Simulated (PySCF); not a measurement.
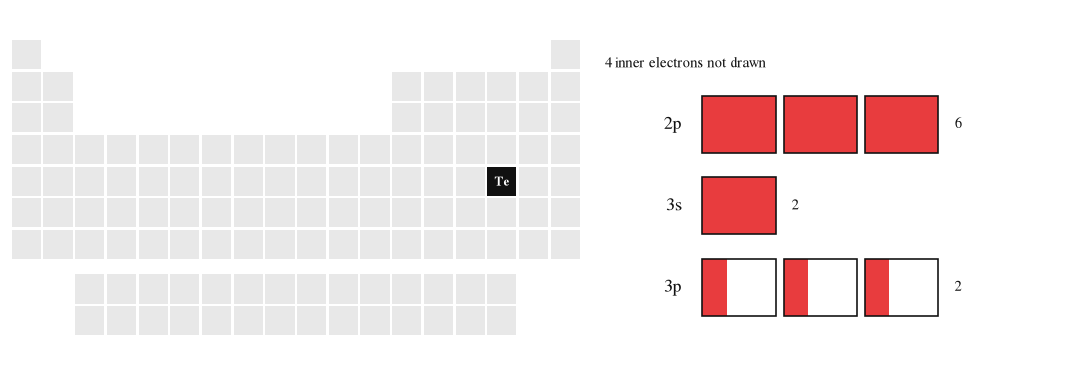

*Left, the place of tellurium in the periodic table; right, the outer shells of the nominal configuration: a box for each of the 2l + 1 orbitals, shaded by the share of the shell that is filled, with the electron count at the right.*

## Te³⁸⁺: atomic calculation

Te³⁸⁺, configuration 1s2 2s2 2p6 3s2 3p2, multiplicity 3. Computed at this level: unrestricted PBE0, even-tempered 16s10p4d4f, non-relativistic, point nucleus (PySCF).

## Input
```python
from pyscf import gto, scf, dft, mp, cc
mol = gto.M(atom="Te 0 0 0", charge=38, spin=2, symmetry="D2h",
            basis=gto.etbs([(0, 16, 6.6, 2.5), (1, 10, 8.6, 2.5), (2, 4, 35, 2.7), (3, 4, 52, 2.7)]))
mf = dft.UKS(mol, xc="PBE0")
mf.irrep_nelec = {'Ag': (3, 3), 'B1u': (2, 1), 'B2u': (2, 1), 'B3u': (1, 1)}
mf.kernel()
```

The script is an equivalent of what the driver set up; the driver started from orbitals of its own, so the log can be shorter than this script's would be, and it computed the properties (radii, ⟨L²⟩, response) afterwards. It held the occupations shell by shell, which the script's counts by irreducible representation don't always enforce.

Hardware: 1 CPU thread, shared host.

## The program's output (extracts)
```
damping factor = 0
level_shift factor = 0
DIIS = <class 'pyscf.scf.diis.CDIIS'>
diis_start_cycle = 1
diis_space = 10
diis_damp = 0
SCF conv_tol = 1e-09
SCF conv_tol_grad = None
number electrons alpha = 8  beta = 6
XC functionals = PBE0
    C. Adamo and V. Barone.,  J. Chem. Phys. 110, 6158 (1999)
    M. Ernzerhof and G. E. Scuseria.,  J. Chem. Phys. 110, 5029 (1999)
cycle= 1 E= -5376.04639189703  delta_E= -0.00789  |g|= 0.0252  |ddm|= 0.0339
cycle= 2 E= -5376.04641694621  delta_E= -2.5e-05  |g|= 0.00215  |ddm|= 0.00253
cycle= 3 E= -5376.04641716339  delta_E= -2.17e-07  |g|= 8.07e-05  |ddm|= 0.000251
cycle= 4 E= -5376.04641716355  delta_E= -1.64e-10  |g|= 2.93e-06  |ddm|= 6.68e-06
converged SCF energy = -5376.04641716355  <S^2> = 2.0003963  2S+1 = 3.0002642
```

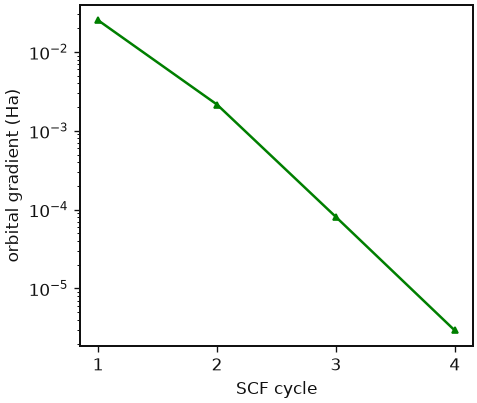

*Convergence: orbital gradient against the SCF cycle.*

The residual falls at every step. It goes from 0.025 to 2.9×10⁻⁶ in 4 steps.

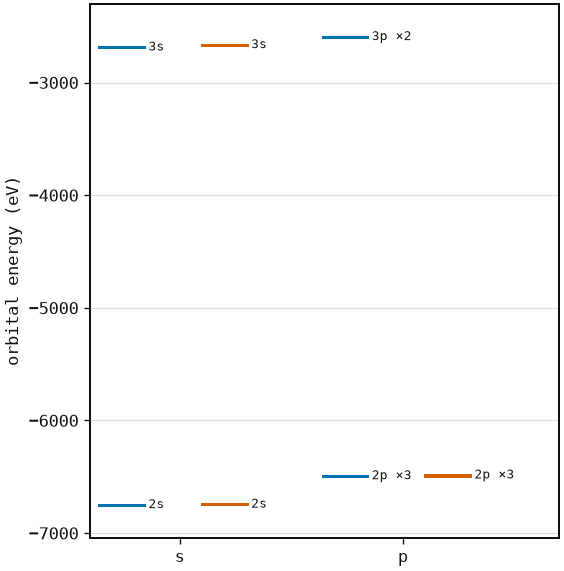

*Orbital energies of the mean field, from the top down to −6750 eV, by angular momentum, α spin at the left of each column and β at the right; ×n counts the orbitals under one label.*

The highest filled orbital is 3p α at −2595 eV, the lowest empty one p α at −2575 eV.

## Summary

| quantity | value |
| --- | --- |
| outcome | converged |
| total energy | −5376.0464 hartree |
| kinetic energy | 5376.4041 hartree |
| ⟨S²⟩ | 2.000 |
| ⟨L²⟩ | 2.00 |
| SCF iterations | 4 |
| CPU time | 0.87 s (integrals apart) |

## Remarks

Relativity is left out, which matters for an atom this heavy.
